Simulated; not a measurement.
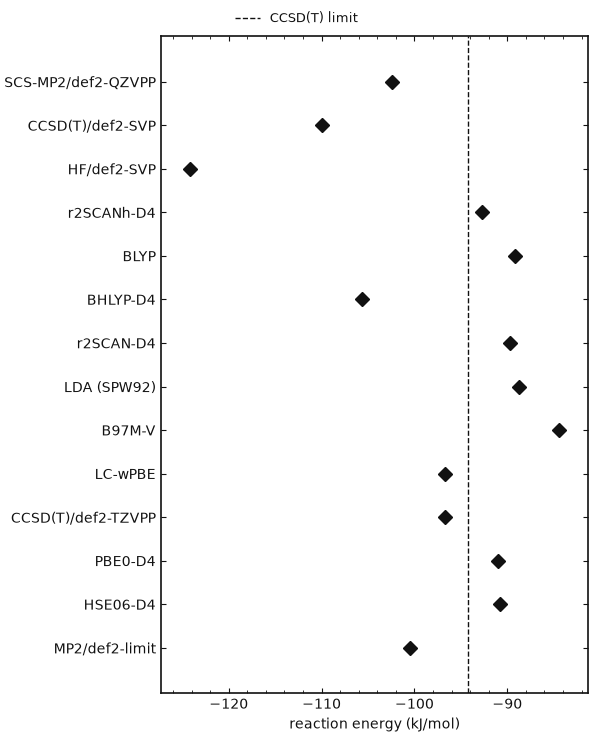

Electronic reaction energy of CH₄B₂O (BB1CO1) + NH₃ (N) → CH₄BNO (NB1CO1) + BH₃ (B) (SMILES in brackets) at several levels (functionals in def2-TZVPP unless a basis is named), isolated molecules at PBE0-D4 triple-zeta geometries, minima by their frequencies, no zero-point or thermal terms. The line is frozen-core CCSD(T) at the basis limit (MP2 extrapolated from triple and quadruple zeta, plus CCSD(T) less MP2 in a smaller set). No dispersion term is added to BLYP and LC-wPBE. The distance of SCS-MP2/def2-QZVPP, CCSD(T)/def2-SVP, HF/def2-SVP and CCSD(T)/def2-TZVPP to the limit includes basis error.

Q: What do zero-point energy and temperature add?

A: Zero-point change −2.6 kJ/mol; at 298.15 K and 1 bar the CCSD(T) limit plus thermal terms gives an enthalpy of reaction of −98.0 and a free energy of −94.4 kJ/mol (harmonic PBE0-D4 modes, ideal gas).

Q: What range do the values span, the line included?

A: From −124.2 kJ/mol (HF/def2-SVP) to −84.4 kJ/mol (B97M-V).
